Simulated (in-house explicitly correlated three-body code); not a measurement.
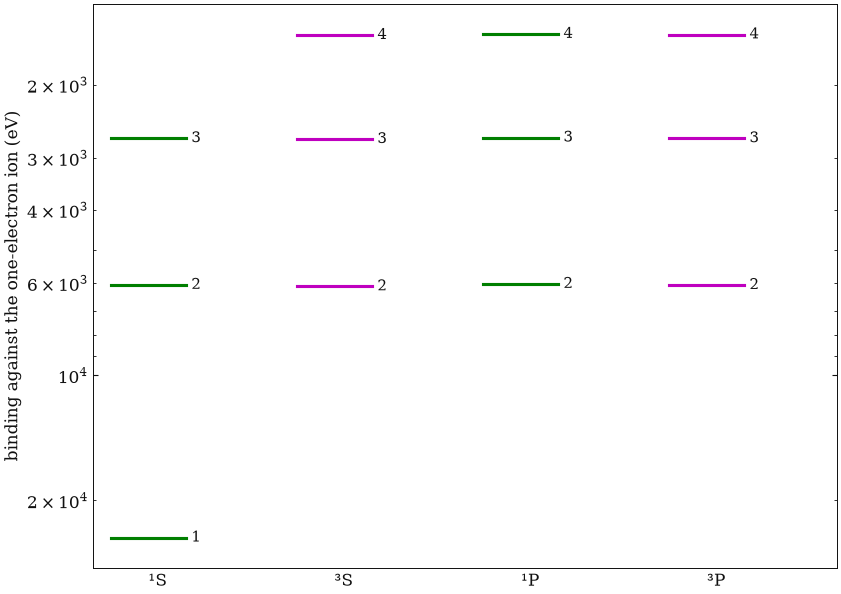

Two electrons around a point charge Z = 43.139. Computed variationally in 260 exponentially correlated functions with an in-house code, non-relativistic, converged to about 10⁻⁸ of the energy. The plot shows the bound S and P states that converged, by term and principal number n, on a logarithmic scale of binding.

### Describe the level scheme.

The ground state is bound by 24.59 keV. The n = 2 states drawn run, from the deepest, 2 ³S (6111 eV), 2 ³P (6067 eV), 2 ¹S (6061 eV), 2 ¹P (6029 eV). Exchange puts 2 ³S below 2 ¹S by 49.7 eV and 2 ³P below 2 ¹P by 37.8 eV. Quantum defects n − (Z − 1)/√(2 E(binding)): 2 ³S 0.012, 2 ³P 0.004, 2 ¹S 0.003, 2 ¹P −0.002.

Timing: the run behind this took 19 s on one thread of AMD EPYC 9R14 (Zen 4). The host was shared, so the time is rough.
